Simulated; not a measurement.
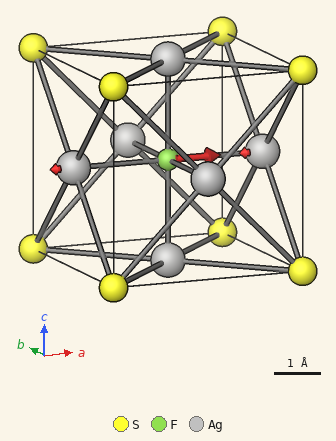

Phonons of solid Ag3SF (a generated structure) at a fixed volume, space group Pm-3m (No. 221), at the zone centre. The optical levels lie at 122i (×3), 72i (×3), 48i (×3), 363 (×3) cm⁻¹. One mode is drawn. The red arrows give the relative displacements of the atoms. The picture is a ball-and-stick view of the cell of the calculation, seen slightly off an axis.

Level of theory: DFT PBE+D3(BJ), scalar-relativistic, plane waves, PAW. Set-up: plane-wave cutoff 420 eV; k-point mesh 8 × 8 × 8; occupations fermi dirac; smearing width 0.15 eV; no spin polarisation.

The frequencies depend somewhat on the k-mesh and the smearing.

Which of these frequencies is the drawn mode's?

The level at 363 cm⁻¹. This is the T₁u mode (triply degenerate; one member of the set is drawn), the highest optical level (3 lower levels are imaginary, so the structure is unstable), infrared-active by symmetry. The S atoms hardly move; all motion is along a; it stretches the shortest Ag–F bonds (2.26 Å); the kinetic energy is shared as F 74 %, Ag 26 %. The crystal is a metal, so free carriers screen the infrared response.

Run time: the PBE+D3(BJ) phonon run behind this took 2 min on 2 threads of Arm Neoverse V1, with a peak memory of 1.5 GiB. The command was `dft run input.yaml --threads 2 --pin off --max-ram 5120MiB --backend cpu --events-out ev --progress --plain --runs-dir out`. The host was shared, so the time is rough. The program was a development build.
